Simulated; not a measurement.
**Run report: SiH$_{6}$SO, molecular dynamics (part 1 of 3)**

- system: SiH$_{6}$SO
- method: RKS r2SCAN-D4/def2-SVP

It belongs to a series of runs on one base structure; here: dynamics from the highest image of the converged band.

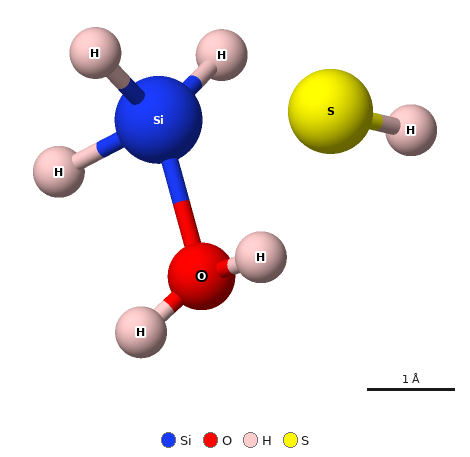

Figure 1. The starting structure (ball-and-stick view, seen at a tilt). Bond lengths as drawn: H–O 0.97 to 1.05 Å, H–S 1.35 Å, H–Si 1.49 to 1.52 Å and O–Si 1.91 Å.

### The input
```yaml
crystal:
  periodic: [false, false, false]
  atoms:
    - { symbol: Si, position_ang: [0.041758, -0.255351, -0.053781] }
    - { symbol: O, position_ang: [-0.329639, -0.410951, 1.816781] }
    - { symbol: H, position_ang: [-0.401752, 0.401114, 2.34937] }
    - { symbol: H, position_ang: [1.299817, 0.412396, -0.493344] }
    - { symbol: H, position_ang: [-0.920278, 0.920279, -0.021185] }
    - { symbol: H, position_ang: [-0.637821, -1.181049, -1.000501] }
    - { symbol: S, position_ang: [1.494732, -2.111842, 0.807333] }
    - { symbol: H, position_ang: [0.534928, -3.065322, 0.814009] }
    - { symbol: H, position_ang: [0.465956, -1.065373, 2.035618] }
basis:
  gaussian: { orbitals: def2-SVP }
hamiltonian:
  xc: r2scan
  dispersion: d4
md:
  timestep: 0.5
  n_steps: 200
  ensemble: nve
  temperature: 100.0
  initial_velocities: maxwell_boltzmann
  seed: 10374
```

Run on 2 threads of Arm Neoverse V1, 24 GiB of memory available, shared host.

Launch command:
```bash
dft run input.yaml --threads 2 --pin off --max-ram 3072MiB --backend cpu --events-out ev --progress --plain --runs-dir out
```

### What the program printed
```
Engine: dft, aarch64-unknown-linux-gnu
Functional definition: r2SCAN
  parameter k0 = 0.174
  parameter k1 = 0.065
  parameter a1 = 4.9479
  exchange = r2scan_x(k0 = k0, k1 = k1, a1 = a1)
  correlation = r2scan_c
892 factors; their error is unknown
mean field evaluation 1: about -20844.3887 eV, gradient 4.0e1 eV
mean field evaluation 2: about -20839.9835 eV, gradient 6.4e1 eV
mean field evaluation 4: about -20847.2847 eV, gradient 2.8e0 eV
mean field evaluation 8: about -20847.3079 eV, gradient 2.3e-2 eV
mean field evaluation 16: about -20847.2510 eV, gradient 1.2e-5 eV
mean field -20847.25103907 eV, -766.1223449117 hartree, gradient 1.2e-5 eV, S^2 0.000000; 0 other end points of the search recorded, 0 dependent functions left out
the calculation of the forces begins
reference -20847.25104807 eV, -766.1223452425 hartree; 22, 22 occupied and 58, 58 virtual orbitals, 892 factors
md step     0: t =     0.00 fs  T =   100.0 K  F+E_penalty+E_count = -20847.29011286 eV  E_kin = 0.090482 eV  conserved = -20847.19963086 eV  (27 SCF iters)
these checks for a lower state are left out or cut short: starts, cluster_reference, orbital_swaps, neighbouring_geometries, increment
892 factors; their error is unknown
mean field -20847.24909744 eV, -766.1222735578 hartree, gradient 1.3e-5 eV, S^2 0.000000; 0 other end points of the search recorded, 0 dependent functions left out
the calculation of the forces begins
reference -20847.24910645 eV, -766.1222738891 hartree; 22, 22 occupied and 58, 58 virtual orbitals, 892 factors
md step     1: t =     0.50 fs  T =    97.9 K  F+E_penalty+E_count = -20847.28817113 eV  E_kin = 0.088570 eV  conserved = -20847.19960125 eV  (31 SCF iters)
[... from here on the SCF iterations and repeated set-up lines of each step are left out, up to the last step ...]
md step     2: t =     1.00 fs  T =    92.3 K  F+E_penalty+E_count = -20847.28300476 eV  E_kin = 0.083481 eV  conserved = -20847.19952339 eV  (30 SCF iters)
md step     3: t =     1.50 fs  T =    84.4 K  F+E_penalty+E_count = -20847.27583721 eV  E_kin = 0.076411 eV  conserved = -20847.19942619 eV  (31 SCF iters)
md step     4: t =     2.00 fs  T =    76.1 K  F+E_penalty+E_count = -20847.26820198 eV  E_kin = 0.068862 eV  conserved = -20847.19934031 eV  (31 SCF iters)
md step     5: t =     2.50 fs  T =    68.7 K  F+E_penalty+E_count = -20847.26145675 eV  E_kin = 0.062168 eV  conserved = -20847.19928887 eV  (31 SCF iters)
md step     6: t =     3.00 fs  T =    63.1 K  F+E_penalty+E_count = -20847.25641527 eV  E_kin = 0.057133 eV  conserved = -20847.19928257 eV  (31 SCF iters)
md step     7: t =     3.50 fs  T =    59.5 K  F+E_penalty+E_count = -20847.25318507 eV  E_kin = 0.053870 eV  conserved = -20847.19931550 eV  (30 SCF iters)
md step     8: t =     4.00 fs  T =    57.3 K  F+E_penalty+E_count = -20847.25125077 eV  E_kin = 0.051881 eV  conserved = -20847.19936975 eV  (30 SCF iters)
md step     9: t =     4.50 fs  T =    55.6 K  F+E_penalty+E_count = -20847.24976457 eV  E_kin = 0.050345 eV  conserved = -20847.19941958 eV  (30 SCF iters)
md step    10: t =     5.00 fs  T =    53.6 K  F+E_penalty+E_count = -20847.24795454 eV  E_kin = 0.048513 eV  conserved = -20847.19944148 eV  (31 SCF iters)
md step    11: t =     5.50 fs  T =    50.9 K  F+E_penalty+E_count = -20847.24548555 eV  E_kin = 0.046059 eV  conserved = -20847.19942614 eV  (31 SCF iters)
md step    12: t =     6.00 fs  T =    47.7 K  F+E_penalty+E_count = -20847.24258980 eV  E_kin = 0.043202 eV  conserved = -20847.19938764 eV  (31 SCF iters)
md step    13: t =     6.50 fs  T =    44.8 K  F+E_penalty+E_count = -20847.23985871 eV  E_kin = 0.040504 eV  conserved = -20847.19935447 eV  (31 SCF iters)
md step    14: t =     7.00 fs  T =    42.5 K  F+E_penalty+E_count = -20847.23780328 eV  E_kin = 0.038451 eV  conserved = -20847.19935266 eV  (31 SCF iters)
md step    15: t =     7.50 fs  T =    41.0 K  F+E_penalty+E_count = -20847.23646177 eV  E_kin = 0.037076 eV  conserved = -20847.19938559 eV  (31 SCF iters)
md step    16: t =     8.00 fs  T =    39.7 K  F+E_penalty+E_count = -20847.23534791 eV  E_kin = 0.035918 eV  conserved = -20847.19943024 eV  (31 SCF iters)
md step    17: t =     8.50 fs  T =    38.0 K  F+E_penalty+E_count = -20847.23379330 eV  E_kin = 0.034339 eV  conserved = -20847.19945394 eV  (28 SCF iters)
md step    18: t =     9.00 fs  T =    35.4 K  F+E_penalty+E_count = -20847.23144173 eV  E_kin = 0.032005 eV  conserved = -20847.19943652 eV  (31 SCF iters)
md step    19: t =     9.50 fs  T =    32.2 K  F+E_penalty+E_count = -20847.22855903 eV  E_kin = 0.029177 eV  conserved = -20847.19938248 eV  (31 SCF iters)
md step    20: t =    10.00 fs  T =    29.5 K  F+E_penalty+E_count = -20847.22597328 eV  E_kin = 0.026657 eV  conserved = -20847.19931593 eV  (31 SCF iters)
md step    21: t =    10.50 fs  T =    28.1 K  F+E_penalty+E_count = -20847.22471085 eV  E_kin = 0.025445 eV  conserved = -20847.19926626 eV  (31 SCF iters)
md step    22: t =    11.00 fs  T =    29.1 K  F+E_penalty+E_count = -20847.22554105 eV  E_kin = 0.026286 eV  conserved = -20847.19925478 eV  (31 SCF iters)
md step    23: t =    11.50 fs  T =    32.4 K  F+E_penalty+E_count = -20847.22863743 eV  E_kin = 0.029350 eV  conserved = -20847.19928782 eV  (31 SCF iters)
md step    24: t =    12.00 fs  T =    37.7 K  F+E_penalty+E_count = -20847.23346856 eV  E_kin = 0.034112 eV  conserved = -20847.19935619 eV  (31 SCF iters)
md step    25: t =    12.50 fs  T =    43.6 K  F+E_penalty+E_count = -20847.23893380 eV  E_kin = 0.039494 eV  conserved = -20847.19944024 eV  (31 SCF iters)
md step    26: t =    13.00 fs  T =    48.8 K  F+E_penalty+E_count = -20847.24368853 eV  E_kin = 0.044176 eV  conserved = -20847.19951230 eV  (30 SCF iters)
md step    27: t =    13.50 fs  T =    52.0 K  F+E_penalty+E_count = -20847.24658029 eV  E_kin = 0.047034 eV  conserved = -20847.19954654 eV  (30 SCF iters)
md step    28: t =    14.00 fs  T =    52.5 K  F+E_penalty+E_count = -20847.24705833 eV  E_kin = 0.047531 eV  conserved = -20847.19952743 eV  (30 SCF iters)
md step    29: t =    14.50 fs  T =    50.8 K  F+E_penalty+E_count = -20847.24540124 eV  E_kin = 0.045940 eV  conserved = -20847.19946164 eV  (30 SCF iters)
md step    30: t =    15.00 fs  T =    47.8 K  F+E_penalty+E_count = -20847.24261083 eV  E_kin = 0.043233 eV  conserved = -20847.19937801 eV  (30 SCF iters)
md step    31: t =    15.50 fs  T =    44.9 K  F+E_penalty+E_count = -20847.23996347 eV  E_kin = 0.040648 eV  conserved = -20847.19931574 eV  (31 SCF iters)
md step    32: t =    16.00 fs  T =    43.2 K  F+E_penalty+E_count = -20847.23840970 eV  E_kin = 0.039107 eV  conserved = -20847.19930244 eV  (30 SCF iters)
md step    33: t =    16.50 fs  T =    42.9 K  F+E_penalty+E_count = -20847.23815453 eV  E_kin = 0.038817 eV  conserved = -20847.19933710 eV  (30 SCF iters)
md step    34: t =    17.00 fs  T =    43.4 K  F+E_penalty+E_count = -20847.23866907 eV  E_kin = 0.039277 eV  conserved = -20847.19939210 eV  (31 SCF iters)
md step    35: t =    17.50 fs  T =    43.8 K  F+E_penalty+E_count = -20847.23910544 eV  E_kin = 0.039672 eV  conserved = -20847.19943299 eV  (31 SCF iters)
md step    36: t =    18.00 fs  T =    43.5 K  F+E_penalty+E_count = -20847.23882911 eV  E_kin = 0.039392 eV  conserved = -20847.19943698 eV  (28 SCF iters)
md step    37: t =    18.50 fs  T =    42.4 K  F+E_penalty+E_count = -20847.23776259 eV  E_kin = 0.038357 eV  conserved = -20847.19940510 eV  (31 SCF iters)
md step    38: t =    19.00 fs  T =    40.9 K  F+E_penalty+E_count = -20847.23638598 eV  E_kin = 0.037031 eV  conserved = -20847.19935541 eV  (31 SCF iters)
md step    39: t =    19.50 fs  T =    40.0 K  F+E_penalty+E_count = -20847.23546454 eV  E_kin = 0.036152 eV  conserved = -20847.19931220 eV  (31 SCF iters)
md step    40: t =    20.00 fs  T =    40.2 K  F+E_penalty+E_count = -20847.23567041 eV  E_kin = 0.036375 eV  conserved = -20847.19929542 eV  (31 SCF iters)
md step    41: t =    20.50 fs  T =    41.9 K  F+E_penalty+E_count = -20847.23726577 eV  E_kin = 0.037952 eV  conserved = -20847.19931372 eV  (30 SCF iters)
md step    42: t =    21.00 fs  T =    44.9 K  F+E_penalty+E_count = -20847.23995863 eV  E_kin = 0.040595 eV  conserved = -20847.19936382 eV  (31 SCF iters)
md step    43: t =    21.50 fs  T =    48.1 K  F+E_penalty+E_count = -20847.24296778 eV  E_kin = 0.043539 eV  conserved = -20847.19942845 eV  (31 SCF iters)
md step    44: t =    22.00 fs  T =    50.6 K  F+E_penalty+E_count = -20847.24529302 eV  E_kin = 0.045811 eV  conserved = -20847.19948242 eV  (31 SCF iters)
md step    45: t =    22.50 fs  T =    51.5 K  F+E_penalty+E_count = -20847.24611179 eV  E_kin = 0.046611 eV  conserved = -20847.19950070 eV  (30 SCF iters)
md step    46: t =    23.00 fs  T =    50.5 K  F+E_penalty+E_count = -20847.24516709 eV  E_kin = 0.045697 eV  conserved = -20847.19947001 eV  (31 SCF iters)
md step    47: t =    23.50 fs  T =    48.1 K  F+E_penalty+E_count = -20847.24296383 eV  E_kin = 0.043565 eV  conserved = -20847.19939870 eV  (31 SCF iters)
md step    48: t =    24.00 fs  T =    45.7 K  F+E_penalty+E_count = -20847.24062471 eV  E_kin = 0.041307 eV  conserved = -20847.19931790 eV  (31 SCF iters)
md step    49: t =    24.50 fs  T =    44.4 K  F+E_penalty+E_count = -20847.23940675 eV  E_kin = 0.040140 eV  conserved = -20847.19926683 eV  (31 SCF iters)
md step    50: t =    25.00 fs  T =    45.1 K  F+E_penalty+E_count = -20847.24010257 eV  E_kin = 0.040833 eV  conserved = -20847.19927004 eV  (31 SCF iters)
md step    51: t =    25.50 fs  T =    47.9 K  F+E_penalty+E_count = -20847.24266774 eV  E_kin = 0.043345 eV  conserved = -20847.19932233 eV  (31 SCF iters)
md step    52: t =    26.00 fs  T =    51.8 K  F+E_penalty+E_count = -20847.24629785 eV  E_kin = 0.046904 eV  conserved = -20847.19939347 eV  (30 SCF iters)
md step    53: t =    26.50 fs  T =    55.7 K  F+E_penalty+E_count = -20847.24988551 eV  E_kin = 0.050438 eV  conserved = -20847.19944801 eV  (31 SCF iters)
md step    54: t =    27.00 fs  T =    58.7 K  F+E_penalty+E_count = -20847.25256049 eV  E_kin = 0.053094 eV  conserved = -20847.19946650 eV  (31 SCF iters)
md step    55: t =    27.50 fs  T =    60.3 K  F+E_penalty+E_count = -20847.25401057 eV  E_kin = 0.054561 eV  conserved = -20847.19944925 eV  (28 SCF iters)
md step    56: t =    28.00 fs  T =    60.9 K  F+E_penalty+E_count = -20847.25448253 eV  E_kin = 0.055070 eV  conserved = -20847.19941280 eV  (31 SCF iters)
md step    57: t =    28.50 fs  T =    61.0 K  F+E_penalty+E_count = -20847.25453354 eV  E_kin = 0.055155 eV  conserved = -20847.19937805 eV  (31 SCF iters)
md step    58: t =    29.00 fs  T =    61.2 K  F+E_penalty+E_count = -20847.25470162 eV  E_kin = 0.055340 eV  conserved = -20847.19936188 eV  (31 SCF iters)
md step    59: t =    29.50 fs  T =    61.7 K  F+E_penalty+E_count = -20847.25523757 eV  E_kin = 0.055866 eV  conserved = -20847.19937160 eV  (31 SCF iters)
md step    60: t =    30.00 fs  T =    62.5 K  F+E_penalty+E_count = -20847.25598761 eV  E_kin = 0.056584 eV  conserved = -20847.19940376 eV  (31 SCF iters)
md step    61: t =    30.50 fs  T =    63.0 K  F+E_penalty+E_count = -20847.25645486 eV  E_kin = 0.057012 eV  conserved = -20847.19944326 eV  (31 SCF iters)
md step    62: t =    31.00 fs  T =    62.5 K  F+E_penalty+E_count = -20847.25602977 eV  E_kin = 0.056560 eV  conserved = -20847.19946979 eV  (31 SCF iters)
md step    63: t =    31.50 fs  T =    60.6 K  F+E_penalty+E_count = -20847.25431496 eV  E_kin = 0.054851 eV  conserved = -20847.19946416 eV  (31 SCF iters)
md step    64: t =    32.00 fs  T =    57.5 K  F+E_penalty+E_count = -20847.25142405 eV  E_kin = 0.052006 eV  conserved = -20847.19941830 eV  (31 SCF iters)
md step    65: t =    32.50 fs  T =    53.9 K  F+E_penalty+E_count = -20847.24809356 eV  E_kin = 0.048748 eV  conserved = -20847.19934508 eV  (31 SCF iters)
md step    66: t =    33.00 fs  T =    51.1 K  F+E_penalty+E_count = -20847.24547903 eV  E_kin = 0.046204 eV  conserved = -20847.19927479 eV  (31 SCF iters)
md step    67: t =    33.50 fs  T =    50.2 K  F+E_penalty+E_count = -20847.24467128 eV  E_kin = 0.045428 eV  conserved = -20847.19924369 eV  (23 SCF iters)
md step    68: t =    34.00 fs  T =    51.8 K  F+E_penalty+E_count = -20847.24614909 eV  E_kin = 0.046879 eV  conserved = -20847.19927048 eV  (22 SCF iters)
md step    69: t =    34.50 fs  T =    55.4 K  F+E_penalty+E_count = -20847.24949754 eV  E_kin = 0.050153 eV  conserved = -20847.19934414 eV  (30 SCF iters)
md step    70: t =    35.00 fs  T =    59.8 K  F+E_penalty+E_count = -20847.25357627 eV  E_kin = 0.054147 eV  conserved = -20847.19942964 eV  (31 SCF iters)
md step    71: t =    35.50 fs  T =    63.6 K  F+E_penalty+E_count = -20847.25704637 eV  E_kin = 0.057556 eV  conserved = -20847.19949079 eV  (31 SCF iters)
md step    72: t =    36.00 fs  T =    65.7 K  F+E_penalty+E_count = -20847.25894253 eV  E_kin = 0.059437 eV  conserved = -20847.19950579 eV  (31 SCF iters)
md step    73: t =    36.50 fs  T =    65.8 K  F+E_penalty+E_count = -20847.25901230 eV  E_kin = 0.059536 eV  conserved = -20847.19947590 eV  (31 SCF iters)
md step    74: t =    37.00 fs  T =    64.4 K  F+E_penalty+E_count = -20847.25770735 eV  E_kin = 0.058288 eV  conserved = -20847.19941924 eV  (28 SCF iters)
md step    75: t =    37.50 fs  T =    62.5 K  F+E_penalty+E_count = -20847.25590663 eV  E_kin = 0.056546 eV  conserved = -20847.19936034 eV  (31 SCF iters)
md step    76: t =    38.00 fs  T =    61.0 K  F+E_penalty+E_count = -20847.25453147 eV  E_kin = 0.055211 eV  conserved = -20847.19932078 eV  (31 SCF iters)
md step    77: t =    38.50 fs  T =    60.7 K  F+E_penalty+E_count = -20847.25420398 eV  E_kin = 0.054891 eV  conserved = -20847.19931272 eV  (30 SCF iters)
md step    78: t =    39.00 fs  T =    61.6 K  F+E_penalty+E_count = -20847.25505270 eV  E_kin = 0.055717 eV  conserved = -20847.19933605 eV  (31 SCF iters)
md step    79: t =    39.50 fs  T =    63.4 K  F+E_penalty+E_count = -20847.25671695 eV  E_kin = 0.057339 eV  conserved = -20847.19937813 eV  (30 SCF iters)
md step    80: t =    40.00 fs  T =    65.4 K  F+E_penalty+E_count = -20847.25855052 eV  E_kin = 0.059133 eV  conserved = -20847.19941720 eV  (31 SCF iters)
md step    81: t =    40.50 fs  T =    66.9 K  F+E_penalty+E_count = -20847.25996202 eV  E_kin = 0.060531 eV  conserved = -20847.19943106 eV  (30 SCF iters)
md step    82: t =    41.00 fs  T =    67.8 K  F+E_penalty+E_count = -20847.26075412 eV  E_kin = 0.061345 eV  conserved = -20847.19940889 eV  (30 SCF iters)
md step    83: t =    41.50 fs  T =    68.4 K  F+E_penalty+E_count = -20847.26127918 eV  E_kin = 0.061919 eV  conserved = -20847.19936059 eV  (30 SCF iters)
md step    84: t =    42.00 fs  T =    69.6 K  F+E_penalty+E_count = -20847.26227632 eV  E_kin = 0.062961 eV  conserved = -20847.19931493 eV  (29 SCF iters)
md step    85: t =    42.50 fs  T =    72.0 K  F+E_penalty+E_count = -20847.26442634 eV  E_kin = 0.065123 eV  conserved = -20847.19930371 eV  (31 SCF iters)
md step    86: t =    43.00 fs  T =    75.7 K  F+E_penalty+E_count = -20847.26787189 eV  E_kin = 0.068532 eV  conserved = -20847.19934001 eV  (31 SCF iters)
md step    87: t =    43.50 fs  T =    80.3 K  F+E_penalty+E_count = -20847.27202581 eV  E_kin = 0.072619 eV  conserved = -20847.19940722 eV  (31 SCF iters)
md step    88: t =    44.00 fs  T =    84.4 K  F+E_penalty+E_count = -20847.27582299 eV  E_kin = 0.076354 eV  conserved = -20847.19946946 eV  (31 SCF iters)
md step    89: t =    44.50 fs  T =    87.1 K  F+E_penalty+E_count = -20847.27826735 eV  E_kin = 0.078774 eV  conserved = -20847.19949364 eV  (31 SCF iters)
md step    90: t =    45.00 fs  T =    87.8 K  F+E_penalty+E_count = -20847.27894384 eV  E_kin = 0.079477 eV  conserved = -20847.19946695 eV  (31 SCF iters)
md step    91: t =    45.50 fs  T =    87.1 K  F+E_penalty+E_count = -20847.27822700 eV  E_kin = 0.078827 eV  conserved = -20847.19940000 eV  (30 SCF iters)
md step    92: t =    46.00 fs  T =    86.0 K  F+E_penalty+E_count = -20847.27712802 eV  E_kin = 0.077810 eV  conserved = -20847.19931793 eV  (31 SCF iters)
```

Time and hardware: the r2SCAN-D4/def2-SVP dynamics run behind this (9 atoms in its input) needed 7.7 min of wall time on 2 threads of Arm Neoverse V1. The machine was shared, and the program was a development build.
